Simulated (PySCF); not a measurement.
# C₃H₇FO₂Si (SMILES CCOC(=O)[SiH2]F): what the fields show

```xyz
14

C    -2.2191    0.4241    0.0284
C    -1.2701   -0.6978    0.4166
O     0.0643   -0.3740    0.0045
C     1.0286   -0.2977    0.9220
O     0.8733   -0.5343    2.0946
Si    2.6583    0.2565    0.0715
F     2.4514    1.8156   -0.2715
H    -3.2357    0.1491    0.2961
H    -2.1694    0.6026   -1.0428
H    -1.9522    1.3416    0.5473
H    -1.2659   -0.8589    1.4994
H    -1.5404   -1.6291   -0.0900
H     2.8034   -0.3974   -1.2169
H     3.7726    0.1995    0.9986
```

Geometry: GFN2-xTB.

These are results of PBE0/pcSseg-1, SCF density, gas phase, non-relativistic (PySCF), not measurements.

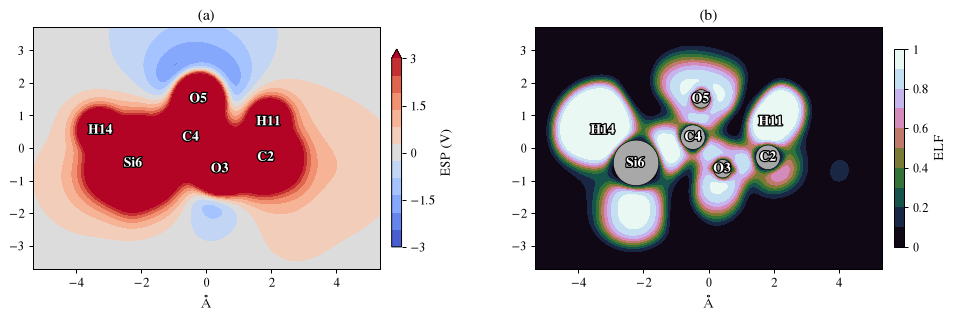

Figure 1. (a) electrostatic potential; (b) electron localisation function on the plane of atoms C2, O3 and C4. Grey discs cover the atomic cores in the ELF map.

> Describe what can be read from this map.

Atoms in the plane: C, O, Si and H.
C–O (1.21 Å): the ELF peaks at about 0.85 between the atoms (a short, multiple covalent bond).
C–Si (1.92 Å): the ELF peaks at about 1 between the atoms: a covalent bond.
C–H (1.09 Å): the ELF climbs to about 1 towards the hydrogen, as it does in any bond to H (an ordinary covalent bond to hydrogen).
C–O (1.33 Å): the ELF peaks at about 0.85 between the atoms; a polar covalent bond.
Si–H (1.45 Å): the ELF climbs to about 1 towards the hydrogen.
The ELF also peaks beside O3 and O5, away from the bonds: lone-pair regions.
In this plane, outside the dense part of the molecule, the potential is most negative (−1.9 V) near O5.

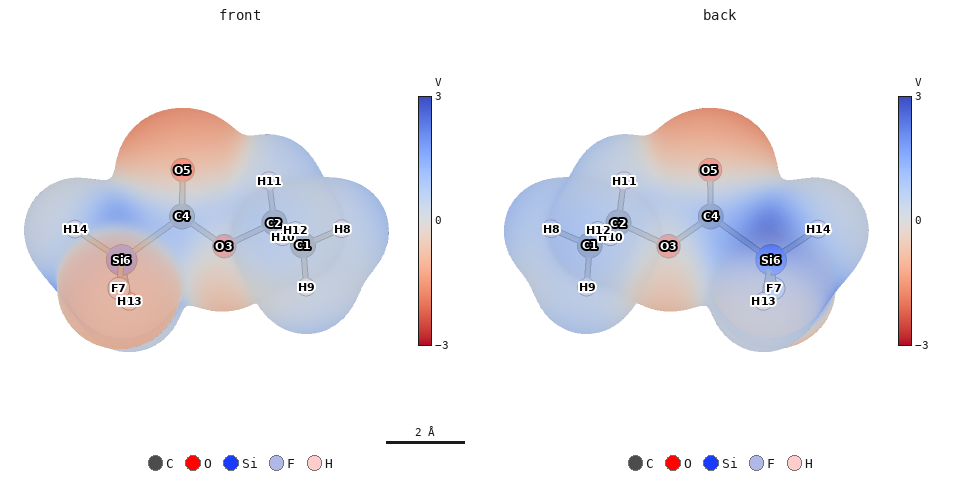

Figure 2. The molecular electrostatic potential painted on the density surface at 0.002 e/bohr³, seen from the front and from behind; the colour scale runs from red (negative) to blue (positive).

> Describe the electrostatic potential map.

The most negative region (about −1.6 V) lies over O5, the most positive (about +2.2 V) over Si6. O5 is a likely acceptor of a hydrogen bond.

Time and hardware: the PBE0/pcSseg-1 NMR shielding run behind this (14 atoms in its input) took 21 s on one thread of Arm Neoverse V2, with a peak memory of 0.73 GiB. The host was shared with other jobs.
